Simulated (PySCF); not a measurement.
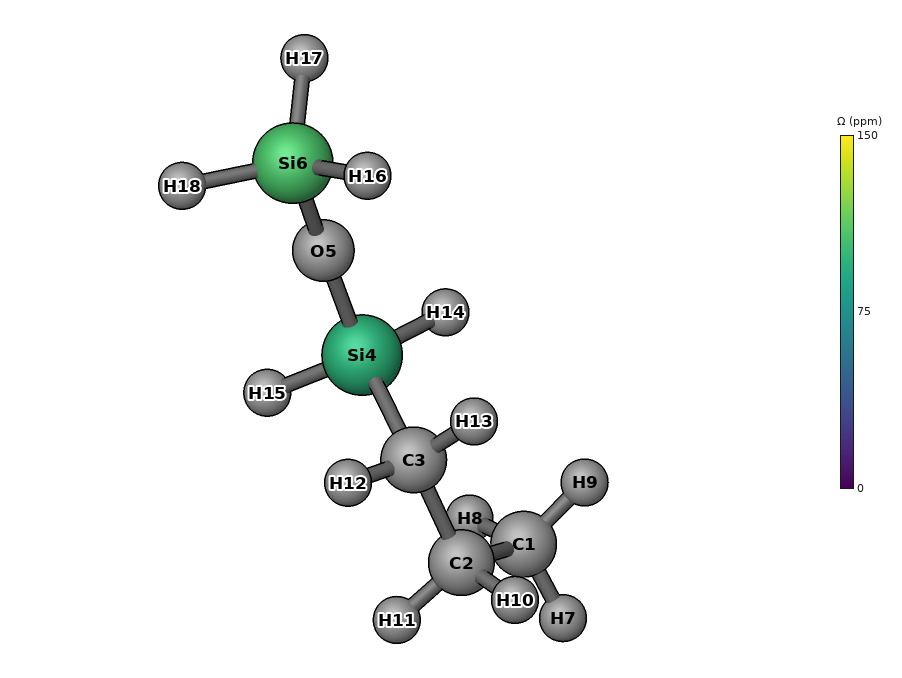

The Si atoms are coloured by the span of their shielding tensor. Geometry: an image of a reaction path computed with GFN2-xTB, not a minimum. Properties computed with GIAO PBE0/pcSseg-1 NMR shielding, non-relativistic, gas phase (PySCF 2.14.0). Principal shieldings σ11 ≤ σ22 ≤ σ33, span Ω = σ33 − σ11, skew κ = 3(σiso − σ22)/Ω.

Which Si atom has the most anisotropic shielding?

Answer. Si6, with a span of 108 ppm.

Give the shielding tensors of the Si atoms.

```csv
atom,σ11,σ22,σ33,σiso,Ω,κ
Si4,323.0,372.9,420.5,372.1,97.4,−0.02
Si6,357.3,362.2,465.2,394.9,107.9,0.91
```

Shieldings and span in ppm.

Timing: the PBE0/pcSseg-1 NMR shielding run behind this (18 atoms in its input) took 32 s of wall time on one thread of Arm Neoverse N1, with a peak memory of 1 GiB. The host was shared with other jobs.
